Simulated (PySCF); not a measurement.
The calculation's input:

```
{"job": {"kind": "nmr", "xc": "PBE0", "basis": "pcSseg-1"}, "charge": 0, "multiplicity": 1}
O      1.580674    -1.042005    -1.928612
C      1.708680    -0.189200    -1.089964
C      0.641542     0.400148    -0.328175
C      0.174617     1.256970     0.531941
C     -0.864680     0.302829    -0.025848
B     -1.397661    -0.886655     0.813945
F     -0.689404    -1.447026     1.777786
F     -2.590601    -1.416287     0.635398
H      2.700040     0.229067    -0.824175
H      0.279794     2.084484     1.189207
H     -1.537577     0.710346    -0.777468
```

Command:

```sh
OMP_NUM_THREADS=1 python probes_run.py task.json out
```

Geometry: GFN2-xTB.

These are results of PBE0/pcSseg-1, SCF density, gas phase, non-relativistic (PySCF 2.14.0), not measurements.

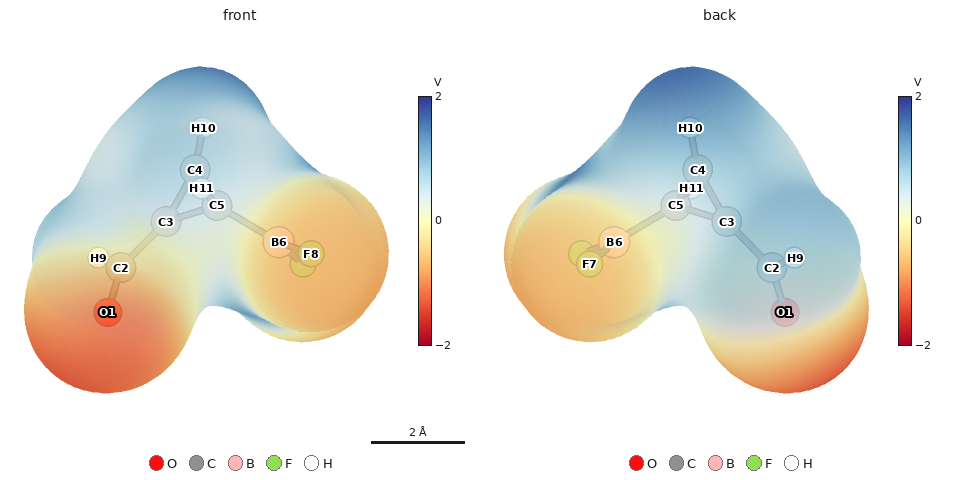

C$_{4}$H$_{3}$BF$_{2}$O. The electrostatic potential painted on the density surface at 0.001 e/bohr³, seen from the front and from behind; the colour scale runs from red (negative) to blue (positive).

> Which sites attract a positive test charge, and which a negative one?

A positive charge is drawn to the negative regions and a negative charge to the positive ones. The most negative region (about −1.3 V) lies over O1, the most positive (about +1.6 V) over H10. O1 is a likely acceptor of a hydrogen bond.

> What dipole moment does the calculation give?

Its dipole moment is 4.01 D.

Cost: the PBE0/pcSseg-1 NMR shielding run behind this (11 atoms in its input) took 38 s of wall time on one thread of Arm Neoverse N1, with a peak memory of 0.7 GiB. The host was shared with other jobs.
